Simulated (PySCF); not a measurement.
```xyz
6
charge 0, multiplicity 1
Al   -0.8738   -0.0421    0.0353
H     1.4607    1.4609   -0.8029
N     0.3469   -1.0777    0.5716
H     1.1026    0.8172   -0.4536
H    -2.1369    0.7846   -0.3885
H     0.1005   -1.9429    1.0381
```

Geometry: start.

Describe the molecule in this file.

Formula AlH₄N. Judged by distances it falls into 2 fragments: AlH2N, H2. All atoms lie on one plane. Coordination: 1 Al linear; 1 N bent.

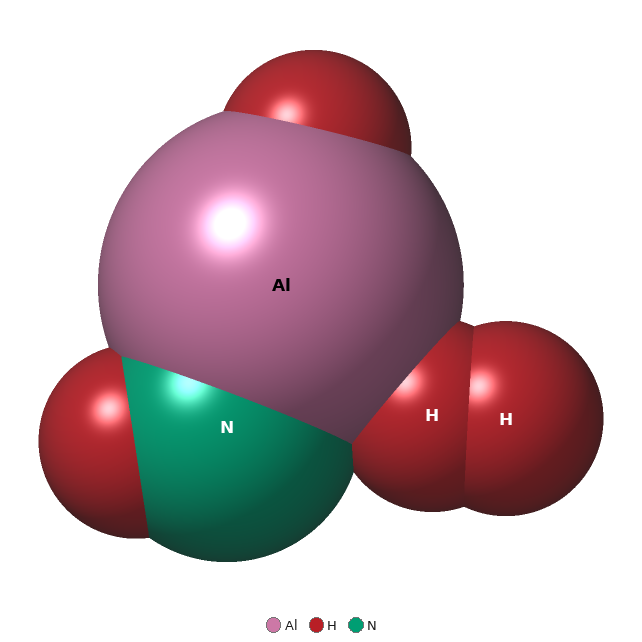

Source: calculation with PySCF.

Time and hardware: the PBE0-D4/def2-SVP run behind this (6 atoms in its input) took 14 s on 4 threads of Arm Neoverse V1. The host was shared with other jobs, which can slow a run.
